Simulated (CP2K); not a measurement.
# PM3 run of C2H4O2Si (SMILES C#C[SiH](O)O)

What is the vertical ionisation energy of C2H4O2Si at PM3? 

Program for the calculation: CP2K 2026.2.

6 further runs of the same task are left out: 4 that didn't finish, 2 set aside as unsound or not needed.

## Step 1: The structure to begin with

The species is C2H4O2Si (9 atoms), meant as a singlet with charge 0. SMILES: `C#C[SiH](O)O`. The shape is that of a GFN2-xTB optimisation. This is one conformer, not always the lowest.

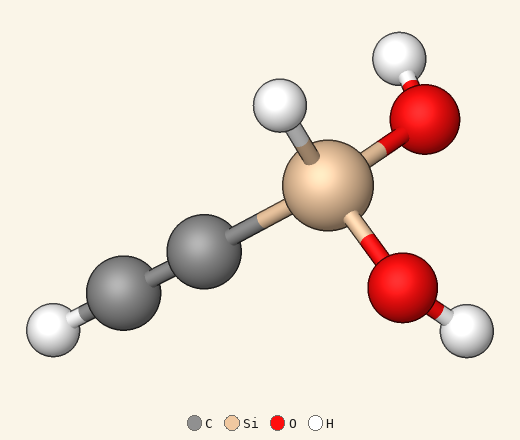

The structure, seen from a chosen angle (carbon grey, silicon light orange, oxygen red, hydrogen white).

## Step 2: A single-point energy at PM3

Contents of molecule.xyz:

```xyz
9

C     -0.740420     1.399970    -1.759270
C     -0.229270     0.730160    -0.902410
Si     0.570820    -0.323050     0.406220
O     -0.279990    -1.709620     0.560920
O      0.549760     0.390050     1.858200
H     -1.187540     1.994210    -2.503760
H      1.978340    -0.539040     0.113500
H     -0.442780    -2.268130    -0.192100
H     -0.218920     0.325440     2.418720
```

Contents of gas.inp:

```
&GLOBAL
    PROJECT_NAME gas
    RUN_TYPE ENERGY
    PRINT_LEVEL MEDIUM
&END GLOBAL

&FORCE_EVAL
    METHOD QUICKSTEP
    &DFT
        CHARGE 0
        MULTIPLICITY 1
        &QS
            METHOD PM3
            EPS_DEFAULT 1.0E-10
            &SE
                &COULOMB
                    CUTOFF [angstrom] 50
                    RC_RANGE [angstrom] 0
                &END COULOMB
                &EXCHANGE
                    CUTOFF [angstrom] 50
                    RC_RANGE [angstrom] 0
                &END EXCHANGE
            &END SE
        &END QS
        &POISSON
            PERIODIC NONE
            POISSON_SOLVER ANALYTIC
        &END POISSON
        # SCF settings
        &SCF
            SCF_GUESS ATOMIC
            EPS_SCF 1.0E-07
            MAX_SCF 80
            &DIAGONALIZATION
                ALGORITHM STANDARD
            &END DIAGONALIZATION
            &MIXING
                METHOD DIRECT_P_MIXING
                ALPHA 0.4
            &END MIXING
        &END SCF
        # extra output
        &PRINT
            &MOMENTS
                PERIODIC F
                REFERENCE COM
                MAX_MOMENT 1
            &END MOMENTS
            &MO ON
                ENERGIES T
                OCCUPATION_NUMBERS T
                NDIGITS 6
                &EACH
                    QS_SCF 0
                &END EACH
                ADD_LAST NUMERIC
            &END MO
            &HIRSHFELD OFF
            &END HIRSHFELD
        &END PRINT
    &END DFT
    &SUBSYS
        &CELL
            ABC [angstrom] 13.2 14.3 14.9
            PERIODIC NONE
        &END CELL
        &TOPOLOGY
            COORD_FILE_NAME molecule.xyz
            COORD_FILE_FORMAT XYZ
            &CENTER_COORDINATES
            &END CENTER_COORDINATES
        &END TOPOLOGY
    &END SUBSYS
&END FORCE_EVAL
```

Started as:

```
$ OMP_NUM_THREADS=1 cp2k.psmp -i gas.inp > gas.out 2>&1
```

Standard output:

```text
CP2K| version string:                                       CP2K version 2026.2
[...]
 GLOBAL| Method name                                                        CP2K
[...]
 GLOBAL| Run type                                                         ENERGY
[...]
                             - Atoms:                                          9
[...]
                             - Spherical basis functions:                     24
[...]
 Number of electrons:                                                         28
[...]
     1 P_Mix/Diag. 0.40E+00    0.0     0.70489304       -28.7070595630 -2.87E+01
[...]
    21 DIIS/Diag.  0.48E-07    0.0     0.00000004       -35.2573173619  7.11E-15
  *** SCF run converged in    21 steps ***
  Core-core repulsion energy [eV]:                           1711.93189280672345
  Core Hamiltonian energy [eV]:                             -1551.64774238532618
  Two-electron integral energy [eV]:                        -2239.36909381947271
  Electronic energy [eV]:                                   -2671.33228929506276
  Total energy [eV]:                                         -959.40039648833920
  Atomic reference energy [eV]:                               954.94983273860635
  Heat of formation [kcal/mol]:                              -102.63244636118083
[...]
 SE_DIPOLE| Moment [Debye]          0.39993205       0.83888307       0.94576756
 SE_DIPOLE| Derivative [a.u.]       0.00000000       0.00000000       0.00000000
 ENERGY| Total FORCE_EVAL ( QS ) energy [hartree]            -35.257317361945994
[...]
```

Wall time 0.4 s (1 thread of Arm Neoverse N1, shared host); peak memory 0.13 GiB.

## Step 3: The doublet cation at the same level

molecule.xyz is that of step 2.

Contents of qs.inp:

```
&GLOBAL
   PROJECT qs
   RUN_TYPE ENERGY
   PRINT_LEVEL MEDIUM
&END GLOBAL
&FORCE_EVAL
   METHOD QS
   &DFT
      CHARGE 1
      MULTIPLICITY 2
      UKS T
      &QS
         METHOD PM3
         EPS_DEFAULT 1.0E-10
         &SE
            &COULOMB
               CUTOFF [angstrom] 50
               RC_RANGE [angstrom] 0
            &END COULOMB
            &EXCHANGE
               CUTOFF [angstrom] 50
               RC_RANGE [angstrom] 0
            &END EXCHANGE
         &END SE
      &END QS
      &POISSON
         PERIODIC NONE
         POISSON_SOLVER ANALYTIC
      &END POISSON
      &SCF
         SCF_GUESS ATOMIC
         EPS_SCF 1.0E-07
         MAX_SCF 100
         ADDED_MOS 4
         &DIAGONALIZATION
            ALGORITHM STANDARD
         &END DIAGONALIZATION
         &MIXING
            METHOD DIRECT_P_MIXING
            ALPHA 0.4
         &END MIXING
      &END SCF
      &PRINT
         &MOMENTS
            PERIODIC F
            REFERENCE COM
            MAX_MOMENT 1
         &END MOMENTS
         &MO ON
            ENERGIES T
            OCCUPATION_NUMBERS T
            NDIGITS 6
            &EACH
               QS_SCF 0
            &END EACH
            ADD_LAST NUMERIC
         &END MO
         &HIRSHFELD OFF
         &END HIRSHFELD
      &END PRINT
   &END DFT
   &SUBSYS
      &CELL
         ABC 13.2 14.3 14.9
         PERIODIC NONE
      &END CELL
      &TOPOLOGY
         COORD_FILE_NAME molecule.xyz
         COORD_FILE_FORMAT XYZ
         &CENTER_COORDINATES
         &END CENTER_COORDINATES
      &END TOPOLOGY
   &END SUBSYS
&END FORCE_EVAL
```

Started as:

```
$ OMP_NUM_THREADS=1 cp2k.psmp -i qs.inp -o qs.out
```

Standard output:

```text
CP2K| version string:                                       CP2K version 2026.2
[...]
 GLOBAL| Method name                                                        CP2K
[...]
 GLOBAL| Run type                                                         ENERGY
[...]
                             - Atoms:                                          9
[...]
                             - Spherical basis functions:                     24
[...]
 Number of electrons:                                                         14
[...]
     1 P_Mix/Diag. 0.40E+00    0.0     0.35522300       -28.2400785124 -2.82E+01
[...]
    76 DIIS/Diag.  0.38E-07    0.0     0.00000010       -34.9048015488 -4.26E-14
  *** SCF run converged in    76 steps ***
  Core-core repulsion energy [eV]:                           1711.93189280672345
  Core Hamiltonian energy [eV]:                             -1519.33077675228583
  Two-electron integral energy [eV]:                        -2284.81813887137378
  Electronic energy [eV]:                                   -2661.73984618797294
  Total energy [eV]:                                         -949.80795338124926
  Atomic reference energy [eV]:                               954.94983273860635
  Heat of formation [kcal/mol]:                               118.57456426082611
[...]
 SE_DIPOLE| Moment [Debye]         -1.07905277       2.30673965       1.67469941
 SE_DIPOLE| Derivative [a.u.]       0.00000000       0.00000000       0.00000000
 ENERGY| Total FORCE_EVAL ( QS ) energy [hartree]            -34.904801548797494
[...]
```

It took 0.62 s on 1 thread of Arm Neoverse N1, shared host; peak memory 0.14 GiB.

## Step 4: What came out

Level: PM3.

| quantity | value |
| --- | --- |
| singlet C2H4O2Si: total energy | -35.25732 Eh |
| singlet C2H4O2Si: dipole moment | 1.33 D |
| singlet C2H4O2Si: HOMO energy | -10.08 eV |
| singlet C2H4O2Si: heat of formation | -102.6 kcal/mol |
| doublet cation: total energy | -34.90480 Eh |
| doublet cation: HOMO energy (highest over α and β) | -15.28 eV |
| doublet cation: LUMO energy (lowest over α and β) | -9.12 eV |
| doublet cation: heat of formation | 118.6 kcal/mol |
| vertical ionisation energy (to the doublet cation) | 9.592 eV |

**Reading.** Removing an electron at fixed nuclei costs 9.59 eV (221 kcal/mol).
